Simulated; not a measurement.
# Ge7Au: from a guess to a relaxed structure

Where does this trial cell of Ge7Au go when cell and atoms are let free?

Computed with an electronic-structure code (DFT PBE, scalar-relativistic, plane waves, PAW, unless a step's input says otherwise).

2 further runs of the same task are left out: 1 that didn't finish, 1 set aside as unsound or not needed.

## (1) The structure to begin with

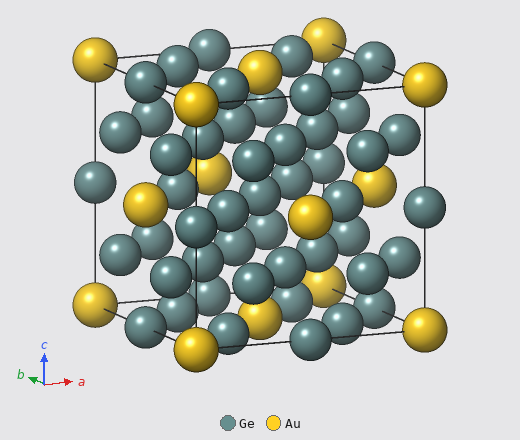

The starting structure, seen slightly off an axis (germanium teal, gold amber). Atoms on the faces are drawn again on the opposite ones. The cell drawn here is the conventional one.

As a file:

```cif
data_structure
_symmetry_space_group_name_H-M 'P 1'
_symmetry_Int_Tables_number 1
_cell_length_a 5.9112
_cell_length_b 5.9112
_cell_length_c 5.9112
_cell_angle_alpha 60.000
_cell_angle_beta 60.000
_cell_angle_gamma 60.000
_cell_volume 146.05
loop_
_atom_site_label
_atom_site_type_symbol
_atom_site_fract_x
_atom_site_fract_y
_atom_site_fract_z
_atom_site_occupancy
Ge1 Ge 0.50000 0.50000 0.50000 1
Ge2 Ge 0.50000 0.00000 0.00000 1
Ge3 Ge 0.50000 0.00000 0.50000 1
Ge4 Ge 0.00000 0.50000 0.50000 1
Ge5 Ge 0.00000 0.50000 0.00000 1
Ge6 Ge 0.50000 0.50000 0.00000 1
Ge7 Ge 0.00000 0.00000 0.50000 1
Au1 Au 0.00000 0.00000 0.00000 1
```

The cell is invented: species swapped into a database cell of CuPt7 (Fm-3m, No. 225), with Au on the Cu sites and Ge on the Pt sites. Lengths come from tabulated atomic sizes and are only a guess.

## (2) Probe: one point on a coarse mesh

File input.yaml:

```yaml
crystal:
  lattice:
    - [0.0, 4.17981695, 4.17981695]
    - [4.17981695, 0.0, 4.17981695]
    - [4.17981695, 4.17981695, 0.0]
  atoms:
    - { symbol: Ge, position: [0.5, 0.5, 0.5] }
    - { symbol: Ge, position: [0.5, 0.0, 0.0] }
    - { symbol: Ge, position: [0.5, 0.0, 0.5] }
    - { symbol: Ge, position: [0.0, 0.5, 0.5] }
    - { symbol: Ge, position: [0.0, 0.5, 0.0] }
    - { symbol: Ge, position: [0.5, 0.5, 0.0] }
    - { symbol: Ge, position: [0.0, 0.0, 0.5] }
    - { symbol: Au, position: [0.0, 0.0, 0.0] }
basis:
  ecutwfc: 420
kpoints:
  mp_grid: { grid: [4, 4, 4] }
hamiltonian:
  xc: pbe
scf:
  occupations: { method: gaussian, width: 0.1 }
  lower_state_search: "off"
output:
  forces: true
  stress: true
  eigenvalues: true
```

On the command line:

```sh
$ dft run input.yaml --threads 1 --pin off --max-ram 2048MiB --backend cpu --events-out ev --progress --plain --runs-dir out
```

The program printed, cut to the lines that bear on the results:

```text
Warning: RAYON_NUM_THREADS=1 ignored (pool sized by the plan → 1); use --threads N
[...]
Pseudopotentials: kind: paw
Pseudopotential: Ge, paw, valence charge 14, recommended cutoff 420 eV (normal), Ge.paw
Pseudopotential: Au, paw, valence charge 19, recommended cutoff 420 eV (normal), Au.paw
Functional definition: PBE
[...]
Crystal: 8 atoms, lattice volume = 146.050 Å³
Basis set: ecut = 420 eV, 2837 PW (Γ), exchange–correlation on 80×80×80 points (8 copies of the dense FFT grid, shifted against one another)
Bands: 71, of which v1, the nominal top of the filled ones, is band 59 counted from 1 (58 counted from 0)
Symmetry: 48 space group operations
Space group: Fm-3m (ITA 225), of the structure as read, at distance tolerance 5.3e-5 Å
[...]
Entropy (-TS):   -0.038044 eV (-4.755 meV/atom)
Fermi energy:    12.485420 eV
[...]
--- Forces (eV/Å), atoms counted from 1 ---
  atom   1  Ge     0.00000000    -0.00000000    -0.00000000
  atom   2  Ge     0.00000000    -0.00000000     0.00000000
  atom   3  Ge     0.00000000    -0.00000000     0.00000000
  atom   4  Ge     0.00000000    -0.00000000    -0.00000000
  atom   5  Ge     0.00000000     0.00000000     0.00000000
  atom   6  Ge     0.00000000    -0.00000000    -0.00000000
  atom   7  Ge     0.00000000    -0.00000000    -0.00000000
  atom   8  Au    -0.00000000     0.00000000    -0.00000000
[...]
--- Stress (GPa, compression-positive) ---
        4.486308       0.000000       0.000000
       -0.000000       4.486308       0.000000
       -0.000000       0.000000       4.486308
  P = ⅓ Tr σ = 4.4863 GPa (44.863 kbar)
--- Band table (eV; the first three rows and the last of 8) ---
[...]
```

Wall time 4.8 s (1 thread of Intel Xeon Platinum 8259CL at 2.50GHz (Skylake/Cascade Lake), shared host); peak memory 0.46 GiB.

Read-out: pressure 4.5 GPa, largest force 0.00 eV/Å, gap on this mesh none (metal). A guess like this is first relaxed loosely on the coarse mesh.

(Continued in part 2 of 3.)
